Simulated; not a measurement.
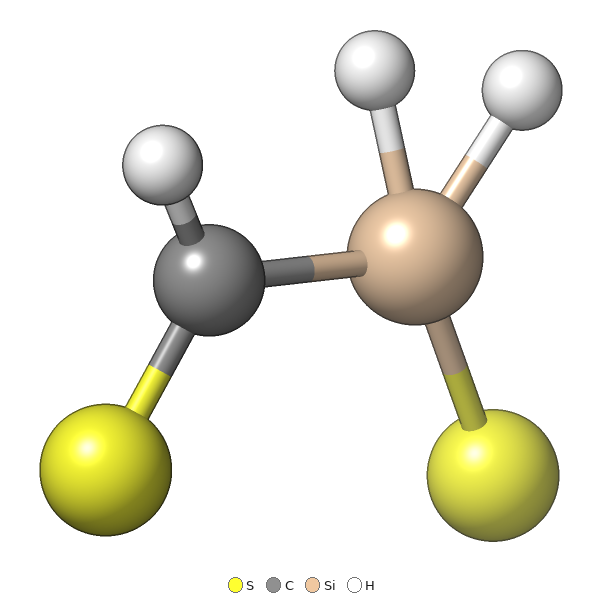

Starting geometry of the run.

Input file:

```yaml
crystal:
  periodic: [false, false, false]
  atoms:
    - {symbol: S, position_ang: [-1.132002, -1.549952, -0.754694]}
    - {symbol: C, position_ang: [-0.072749, -1.119839, 0.369356]}
    - {symbol: Si, position_ang: [0.533026, 0.637665, 0.393020]}
    - {symbol: S, position_ang: [-0.201008, 1.883040, -1.017684]}
    - {symbol: H, position_ang: [0.300886, -1.823349, 1.116162]}
    - {symbol: H, position_ang: [1.504167, 1.159800, 1.370951]}
    - {symbol: H, position_ang: [0.861760, 0.311986, 1.735505]}
basis:
  gaussian: {orbitals: def2-SVP}
total_charge: 1
hamiltonian: {xc: pbe, dispersion: d4}
relax: {f_tol: 0.03, max_steps: 250}
```

Command:

```sh
dft run in.yaml --threads 2 --pin off --events-out ev --progress --plain --max-ram 4352MiB
```

Result (its end):

```
mean field -30599.60210236 eV, -1124.5146361063 hartree, gradient 1.7e-5 eV, S^2 0.000000; 2 other end points of the search recorded, 0 dependent functions left out
the calculation of the forces begins
reference -30599.60213096 eV, -1124.5146371574 hartree; 27, 27 occupied and 56, 56 virtual orbitals, 938 factors
Total energy: -30599.79092557 eV, -1124.5215752313 hartree
Atom 0 at    -1.176688    -1.959872    -0.817267 Å, force    -0.004345    -0.009598    -0.005213 eV/Å
Atom 1 at    -0.206492    -1.277118     0.269524 Å, force     0.002065     0.001877     0.004928 eV/Å
Atom 2 at     0.113725     0.570614    -0.051963 Å, force     0.004403     0.008006     0.003608 eV/Å
Atom 3 at    -0.105529     2.196794    -1.071041 Å, force     0.000634    -0.002667     0.001334 eV/Å
Atom 4 at     0.274469    -1.756758     1.149691 Å, force    -0.005338    -0.002566    -0.004250 eV/Å
Atom 5 at     1.502033     1.182532     1.649250 Å, force    -0.002014     0.009061    -0.003047 eV/Å
Atom 6 at     1.392562     0.543159     2.084422 Å, force     0.004596    -0.004113     0.002641 eV/Å
Dipole moment:     0.345678    -0.265442     0.625420 e Å
```

Timing: the calculation behind this (7 atoms in its input) took 20 s (wall time) on 2 threads of Arm Neoverse V1. The host was shared with other jobs. The program was a development build.
